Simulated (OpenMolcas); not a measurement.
# A workflow on FeH2S2 (SMILES [SH][Fe][SH])

Wanted: a series of 12 runs (ROHF/ANO-RCC-MB, CASSCF(12,8)/ANO-RCC-VDZP, CASPT2(12,8)/ANO-RCC-VDZP, SC-NEVPT2(12,8)/ANO-RCC-VDZP, MC-PDFT[tLSDA](12,8)/ANO-RCC-VDZP, CASPT2[IPEA 0](12,8)/ANO-RCC-VDZP) of FeH2S2. 

The calculation is run with OpenMolcas 26.06.

**1. The structure to begin with**

The species is FeH2S2 (5 atoms), meant as a quintet with charge 0. SMILES: `[SH][Fe][SH]`. The shape comes from GFN2-xTB, which is rough for such elements, and wasn't checked as a minimum. This is one conformer, not always the lowest.

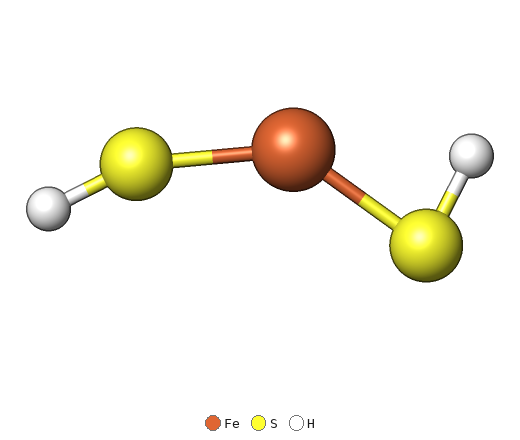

Viewed from a chosen angle; iron orange, sulfur yellow, hydrogen white.

**2. A single-point energy at ROHF/ANO-RCC-MB (DKH2) (run 1)**

File step1.inp:

```
>>> EXPORT MOLCAS_PRINT=2

&GATEWAY
  XBAS
  Fe.ANO-RCC-MB
  S.ANO-RCC-MB
  H.ANO-RCC-MB
  End of Basis
  ZMAT
  Fe1
  S2 1 2.099407
  H3 2 1.31581 1 158.2905
  S4 1 2.183313 2 138.94574 3 -1.16289
  H5 4 1.352444 1 81.07295 2 172.72817
  End of ZMAT

&SEWARD
  Relativistic = R02E00

&SCF
  UHF
  Spin = 5
  PrOrbitals = 1 1

&RASSCF
  FileOrb = $Project.UnaOrb
  Spin = 5
  Nactel = 4 0 0
  Inactive = 28
  Ras2 = 4
  OutOrbitals = Canonical
  OrbListing = Nothing
```

Launch:

```console
export MOLCAS_MEM=1860
pymolcas step1.inp > step1.log
```

The program printed (excerpt; [...] marks lines left out):

```text
--- Start Module: gateway ---
[...]
--- Stop Module: gateway /rc=_RC_ALL_IS_WELL_ ---
[...]
      Basis functions           38
[...]
--- Start Module: scf ---
[...]
       Convergence after 109 Iterations
[...]
::    Total SCF energy                              -2069.6400556985
[...]
      Total spin, S                                     2.0040440317
[...]
--- Stop Module: scf /rc=_RC_ALL_IS_WELL_ ---
[...]
--- Start Module: rasscf ---
[...]
      Number of active orbitals                  4
[...]
      Spin quantum number                      2.0
[...]
      Active orbitals                            4
[...]
      Number of CSFs                             1
[...]
      Number of root(s) required                 1
[...]
      Convergence after 24 iterations
[...]
      printout of CI-coefficients larger than  0.05 for root  1
      energy=   -2069.637746
      conf/sym  1111     Coeff  Weight
             1  uuuu   1.00000 1.00000
      Natural orbitals and occupation numbers for root  1
      sym 1:   1.000000   1.000000   1.000000   1.000000
      ************************************************************************************************************************
      *                                                    Final results                                                     *
[...]
::    RASSCF root number  1 Total energy:  -2069.63774585
[...]
      Total electronic charge=   60.000000
      Total            charge=   -0.000000
[...]
      Dipole Moment (debye):
      Origin of the operator (angstrom)=    0.3825    0.0063    0.1268
                   X= -3.8128E+00               Y= -2.1529E-01               Z= -4.1521E-01           Total=  3.8413E+00
      Quadrupole Moment (debye*angstrom):
[...]
--- Stop Module: rasscf /rc=_RC_ALL_IS_WELL_ ---
[...]
```

Wall time 7.8 s (1 thread of Arm Neoverse V2, shared host); peak memory 0.42 GiB.

**3. The excited states at CASSCF(12,8)/ANO-RCC-VDZP (DKH2, RICD fitting, 10 states averaged) (run 2)**

File step2.inp:

```
&GATEWAY
 XBAS
 Fe.ANO-RCC-MB
 S.ANO-RCC-MB
 H.ANO-RCC-MB
 End of Basis
 ZMAT
 Fe1
 S2 1 2.099407
 H3 2 1.31581 1 158.2905
 S4 1 2.183313 2 138.94574 3 -1.16289
 H5 4 1.352444 1 81.07295 2 172.72817
 End of ZMAT

&SEWARD
 Relativistic
 R02E00

&RASSCF
 FileOrb
 $CurrDir/step1.RasOrb
 Alter
 1
 1 22 28
 Spin
 5
 Nactel
 12 0 0
 Inactive
 24
 Ras2
 8
 CIRoot
 10 10 1
 OrbListing
 Nothing
>>> COPY $Project.RunFile RUNFIL1
>>> COPY $Project.RasOrb INPORB

&GATEWAY
 XBAS
 Fe.ANO-RCC-VDZP
 S.ANO-RCC-VDZP
 H.ANO-RCC-VDZP
 End of Basis
 ZMAT
 Fe1
 S2 1 2.099407
 H3 2 1.31581 1 158.2905
 S4 1 2.183313 2 138.94574 3 -1.16289
 H5 4 1.352444 1 81.07295 2 172.72817
 End of ZMAT
 RICD

&SEWARD
 Relativistic
 R02E00
>>> COPY $Project.RunFile RUNFIL2

&EXPBAS

&RASSCF
 FileOrb
 $Project.ExpOrb
 Spin
 5
 Nactel
 12 0 0
 Inactive
 24
 Ras2
 8
 CIRoot
 10 10 1
 OrbListing
 Nothing
 OrbAppear
 Compact
```

Launch:

```console
export MOLCAS_MEM=1860
pymolcas step2.inp > step2.log
```

The program printed:

```text
--- Start Module: gateway ---

                                              &GATEWAY

                       available to each process: 1.9 GB of memory, 1 thread

++    Symmetry information:
      ---------------------

                    Character Table for C1

                             E
                    a        1  x, y, xy, Rz, z, xz, Ry, yz, Rx, I
--

++    Basis set information:
      ----------------------

      Basis set label: FE.ANO-RCC...4S3P1D.

      Electronic valence basis set:
      ------------------
      Associated Effective Charge  26.000000 au
      Associated Actual Charge     26.000000 au
      Nuclear Model: Point charge

      Shell  nPrim  nBasis  Cartesian Spherical Contaminant
         s      21       4        X
         p      15       3        X
         d      10       1                 X

      Basis set label: S.ANO-RCC...3S2P.

      Electronic valence basis set:
      ------------------
      Associated Effective Charge  16.000000 au
      Associated Actual Charge     16.000000 au
      Nuclear Model: Point charge

      Shell  nPrim  nBasis  Cartesian Spherical Contaminant
         s      17       3        X
         p      12       2        X

      Basis set label: H.ANO-RCC...1S.

      Electronic valence basis set:
      ------------------
      Associated Effective Charge   1.000000 au
      Associated Actual Charge      1.000000 au
      Nuclear Model: Point charge

      Shell  nPrim  nBasis  Cartesian Spherical Contaminant
         s       8       1        X

      Basis set label: S.ANO-RCC...3S2P.

      Electronic valence basis set:
      ------------------
      Associated Effective Charge  16.000000 au
      Associated Actual Charge     16.000000 au
      Nuclear Model: Point charge

      Shell  nPrim  nBasis  Cartesian Spherical Contaminant
         s      17       3        X
         p      12       2        X

      Basis set label: H.ANO-RCC...1S.

      Electronic valence basis set:
      ------------------
      Associated Effective Charge   1.000000 au
      Associated Actual Charge      1.000000 au
      Nuclear Model: Point charge

      Shell  nPrim  nBasis  Cartesian Spherical Contaminant
         s       8       1        X
--

++    Molecular structure info:
      -------------------------

                    ************************************************
                    **** Cartesian Coordinates / bohr, angstrom ****
                    ************************************************

     Center  Label                x              y              z                     x              y              z
        1      FE1              0.000000       0.000000       0.000000              0.000000       0.000000       0.000000
        2      S2               0.000000       0.000000       3.967304              0.000000       0.000000       2.099407
        3      H3               0.919766       0.000000       6.277459              0.486719       0.000000       3.321888
        4      S4               2.709200       0.054994      -3.111264              1.433647       0.029102      -1.646410
        5      H5               0.567056      -0.308135      -4.457076              0.300073      -0.163058      -2.358583

                    ***************************************
                    *    InterNuclear Distances / bohr    *
                    ***************************************

               1 FE1           2 S2            3 H3            4 S4            5 H5
    1 FE1      0.000000
    2 S2       3.967304        0.000000
    3 H3       6.344483        2.486521        0.000000
    4 S4       4.125864        7.579506        9.557888        0.000000
    5 H5       4.503557        8.449064       10.744747        2.555749        0.000000

                    *******************************************
                    *    InterNuclear Distances / angstrom    *
                    *******************************************

               1 FE1           2 S2            3 H3            4 S4            5 H5
    1 FE1      0.000000
    2 S2       2.099407        0.000000
    3 H3       3.357356        1.315810        0.000000
    4 S4       2.183313        4.010902        5.057816        0.000000
    5 H5       2.383180        4.471052        5.685875        1.352444        0.000000
--

            Nuclear Potential Energy            265.68689122 au

--- Stop Module: gateway /rc=_RC_ALL_IS_WELL_ ---

--- Start Module: seward ---

                                              &SEWARD

                       available to each process: 1.9 GB of memory, 1 thread

               SEWARD will generate:
                  Multipole Moment integrals up to order  2
                  Kinetic Energy integrals
                  Nuclear Attraction integrals (point charge)
                  One-Electron Hamiltonian integrals
                  Velocity integrals
                  Relativistic Douglas-Kroll-Hess integrals:
                    - Parametrization         : EXP
                    - DKH order of Hamiltonian: 2
                    - DKH order of Properties : 0
                         - multipole moment operators
                         - electric potential operators
                         - contact operators
                  Orbital angular momentum around (  0.7229   0.0119   0.2396 )
                  Velocity quadrupole around (  0.7229   0.0119   0.2396 )
                  Atomic mean-field integrals
                  Two-Electron Repulsion integrals

                   Integrals are discarded if absolute value <: 1.00E-14
                   Integral cutoff threshold is set to       <: 1.00E-16

[... 112 lines left out ...]
      Convergence after 49 iterations
[... 12 lines left out ...]
      conf/sym  11111111     Coeff  Weight
[... 17 lines left out ...]
      printout of CI-coefficients larger than  0.05 for root  3
[... 11 lines left out ...]
      energy=   -2069.596610
[... 11 lines left out ...]
      conf/sym  11111111     Coeff  Weight
[... 17 lines left out ...]
      printout of CI-coefficients larger than  0.05 for root  7
[... 10 lines left out ...]
      energy=   -2069.464881
[... 9 lines left out ...]
      conf/sym  11111111     Coeff  Weight
[... 15 lines left out ...]
      Natural orbitals and occupation numbers for root  1
[... 11 lines left out ...]
      Natural orbitals and occupation numbers for root  5
[... 11 lines left out ...]
      Natural orbitals and occupation numbers for root  9
[... 13 lines left out ...]
      RASSCF energy for state 10                  -2069.44749793
[... 14 lines left out ...]
::    RASSCF root number  3 Total energy:  -2069.60226864
[... 3 lines left out ...]
::    RASSCF root number  7 Total energy:  -2069.46615184
[... 3 lines left out ...]
      Von Neumann Entropy (Root   1) =  2.00595
[... 217 lines left out ...]
      Von Neumann Entropy (Root   3) =  2.01016
[... 217 lines left out ...]
      Von Neumann Entropy (Root   5) =  2.00259
[... 216 lines left out ...]
      Von Neumann Entropy (Root   7) =  2.24168
[... 215 lines left out ...]
      Von Neumann Entropy (Root   9) =  2.22516
[... 218 lines left out ...]
      Natural orbitals for root   1 are written to the RASORB.1 file
[... 3 lines left out ...]
      Natural orbitals for root   5 are written to the RASORB.5 file
[... 3 lines left out ...]
      Natural orbitals for root   9 are written to the RASORB.9 file
[... 3 lines left out ...]
      Spin density orbitals for root   3 are written to the SPDORB.3 file
[... 3 lines left out ...]
      Spin density orbitals for root   7 are written to the SPDORB.7 file
[... 219 lines left out ...]
      Nuclear repulsion energy =  265.68689122
[... 86 lines left out ...]
      Note: transformation to natural orbitals
[... 11 lines left out ...]
      printout of CI-coefficients larger than  0.05 for root  2
[... 8 lines left out ...]
      energy=   -2069.717367
[... 9 lines left out ...]
      conf/sym  11111111     Coeff  Weight
[... 16 lines left out ...]
      printout of CI-coefficients larger than  0.05 for root  6
[... 10 lines left out ...]
      energy=   -2069.603287
[... 10 lines left out ...]
      conf/sym  11111111     Coeff  Weight
[... 17 lines left out ...]
      printout of CI-coefficients larger than  0.05 for root 10
[... 13 lines left out ...]
      Natural orbitals and occupation numbers for root  2
[... 11 lines left out ...]
      Natural orbitals and occupation numbers for root  6
[... 11 lines left out ...]
      Natural orbitals and occupation numbers for root 10
[... 20 lines left out ...]
      Final state energy(ies):
[... 5 lines left out ...]
::    RASSCF root number  4 Total energy:  -2069.71283585
[... 3 lines left out ...]
::    RASSCF root number  8 Total energy:  -2069.60152223
[... 31 lines left out ...]
      Dipole Moment (debye):
[... 217 lines left out ...]
      Dipole Moment (debye):
[... 217 lines left out ...]
      Dipole Moment (debye):
[... 216 lines left out ...]
      Dipole Moment (debye):
[... 213 lines left out ...]
      Dipole Moment (debye):
[... 58 lines left out ...]
      NBO located      1.000 non-bonded electrons on atom FE1
      NBO located      1.000 non-bonded electrons on atom FE1
      NBO located      1.000 non-bonded electrons on atom FE1
      NBO located      0.998 non-bonded electrons on atom S2
      NBO located      0.999 non-bonded electrons on atom S2
      NBO located      1.000 non-bonded electrons on atom S2
      NBO located      1.000 non-bonded electrons on atom S2
      NBO located      1.000 non-bonded electrons on atom S2
      NBO located      0.934 non-bonded electrons on atom S4
      NBO located      0.997 non-bonded electrons on atom S4
      NBO located      1.000 non-bonded electrons on atom S4
      NBO located      1.000 non-bonded electrons on atom S4
      NBO located      0.999 non-bonded electrons on atom S4
      NBO located      0.999 non-bonded electrons on atom S4
      The remaining   11.268 electrons are to be considered as diffuse
--

--

      Von Neumann Entropy (Root  10) =  2.08698

      Mulliken population analysis for root number: 10
      -----------------------------------------------

++    Molecular charges:
      ------------------

      Mulliken charges per centre
      ---------------------------

                FE1     S2      H3      S4      H5
      Total   25.7699 15.7453  1.0142 16.5091  0.9615

      N-E      0.2301  0.2547 -0.0142 -0.5091  0.0385

      Total electronic charge=   60.000000

      Total            charge=   -0.000000
--

      Expectation values of various properties for root number: 10
      -----------------------------------------------------------

++    Molecular properties:
      ---------------------

      Charge (e):
                      =   -0.0000
      Dipole Moment (debye):
      Origin of the operator (angstrom)=    0.3825    0.0063    0.1268
                   X= -3.4549E+00               Y= -1.6334E-01               Z=  7.4329E+00           Total=  8.1982E+00
      Quadrupole Moment (debye*angstrom):
      Origin of the operator (angstrom)=    0.3825    0.0063    0.1268
                  XX= -4.3665E+01              XY= -3.6367E-02              XZ=  6.6893E+00              YY= -4.2991E+01
                  YZ=  7.7710E-01              ZZ= -3.5635E+01
      In traceless form (debye*angstrom)
                  XX= -4.3526E+00              XY= -5.4551E-02              XZ=  1.0034E+01              YY= -3.3407E+00
                  YZ=  1.1657E+00              ZZ=  7.6933E+00
--

      Mulliken spin population analysis for root number: 10
      ---------------------------------------------------

++    Molecular charges:
      ------------------

      Mulliken spin population per centre
      ---------------------------

                FE1     S2      H3      S4      H5
      Total    2.9980  0.9638  0.0128  0.0232  0.0021

      Total electronic spin=    4.000000
--

      LoProp population analysis for root number: 10
      -----------------------------------------------

++    LoProp analysis:
      ----------------

++    Static properties:
      ------------------

      LoProp Charges per center

                   FE1      S2       H3       S4       H5
      Nuclear     26.0000  16.0000   1.0000  16.0000   1.0000
      Electronic -25.4405 -16.0208  -0.8590 -16.7324  -0.9474

      Total        0.5595  -0.0208   0.1410  -0.7324   0.0526
--

      Natural Bond Order analysis for root number: 10

++    Natural Bond Order analysis
      ---------------------------
      Based on LoProp computed density
      -------------------------------------------------------------------------------------
      Atom A       Atom B       Bond Order
      -------------------------------------------------------------------------------------
      NBO located      0.987 non-bonded electrons on atom FE1
      NBO located      0.989 non-bonded electrons on atom FE1
      NBO located      0.998 non-bonded electrons on atom FE1
      NBO located      0.999 non-bonded electrons on atom FE1
      NBO located      1.000 non-bonded electrons on atom FE1
      NBO located      1.000 non-bonded electrons on atom FE1
      NBO located      1.000 non-bonded electrons on atom FE1
      NBO located      1.000 non-bonded electrons on atom FE1
      NBO located      1.000 non-bonded electrons on atom FE1
      NBO located      0.998 non-bonded electrons on atom S2
      NBO located      0.999 non-bonded electrons on atom S2
      NBO located      1.000 non-bonded electrons on atom S2
      NBO located      1.000 non-bonded electrons on atom S2
      NBO located      1.000 non-bonded electrons on atom S2
      NBO located      0.941 non-bonded electrons on atom S4
      NBO located      1.018 non-bonded electrons on atom S4
      NBO located      0.997 non-bonded electrons on atom S4
      NBO located      1.000 non-bonded electrons on atom S4
      NBO located      1.000 non-bonded electrons on atom S4
      NBO located      0.999 non-bonded electrons on atom S4
      NBO located      0.999 non-bonded electrons on atom S4
      The remaining   10.210 electrons are to be considered as diffuse
--

--

      Average orbitals are written to the RASORB file
      Natural orbitals for root   1 are written to the RASORB.1 file
      Natural orbitals for root   2 are written to the RASORB.2 file
      Natural orbitals for root   3 are written to the RASORB.3 file
      Natural orbitals for root   4 are written to the RASORB.4 file
      Natural orbitals for root   5 are written to the RASORB.5 file
      Natural orbitals for root   6 are written to the RASORB.6 file
      Natural orbitals for root   7 are written to the RASORB.7 file
      Natural orbitals for root   8 are written to the RASORB.8 file
      Natural orbitals for root   9 are written to the RASORB.9 file
      Natural orbitals for root  10 are written to the RASORB.10 file
      Spin density orbitals for root   1 are written to the SPDORB.1 file
      Spin density orbitals for root   2 are written to the SPDORB.2 file
      Spin density orbitals for root   3 are written to the SPDORB.3 file
      Spin density orbitals for root   4 are written to the SPDORB.4 file
      Spin density orbitals for root   5 are written to the SPDORB.5 file
      Spin density orbitals for root   6 are written to the SPDORB.6 file
      Spin density orbitals for root   7 are written to the SPDORB.7 file
      Spin density orbitals for root   8 are written to the SPDORB.8 file
      Spin density orbitals for root   9 are written to the SPDORB.9 file
      Spin density orbitals for root  10 are written to the SPDORB.10 file

--- Stop Module: rasscf /rc=_RC_ALL_IS_WELL_ ---
           step2.rasscf.molden.7 step2.rasscf.molden.8 step2.rasscf.molden.9 step2.rasscf.molden.10 step2.LoProp.molden step2.RasOrb step2.RasOrb.1 step2.RasOrb.2 step2.RasOrb.3
           step2.RasOrb.4 step2.RasOrb.5 step2.RasOrb.6 step2.RasOrb.7 step2.RasOrb.8 step2.RasOrb.9 step2.RasOrb.10 step2.rasscf.h5 step2.SpdOrb.1 step2.SpdOrb.2 step2.SpdOrb.3
           step2.SpdOrb.4 step2.SpdOrb.5 step2.SpdOrb.6 step2.SpdOrb.7 step2.SpdOrb.8 step2.SpdOrb.9 step2.SpdOrb.10 xmldump
--- Module rasscf spent 10 seconds ---

.##################.
.# Happy landing! #.
.##################.

    Timing: Wall=26.43 User=23.67 System=2.68
```

It took 27 s on 1 thread of Arm Neoverse V2, shared host; peak memory 0.42 GiB.

The roots found:

| excited state | energy (eV) |
| --- | --- |
| 1 | 0.019 |
| 2 | 0.389 |
| 3 | 0.512 |
| 4 | 0.771 |
| 5 | 3.463 |
| 6 | 3.493 |
| 7 | 3.541 |
| 8 | 3.563 |
| 9 | 4.112 |

Run 3 isn't shown in full; the table further down has it.

(Continued in part 2 of 2.)
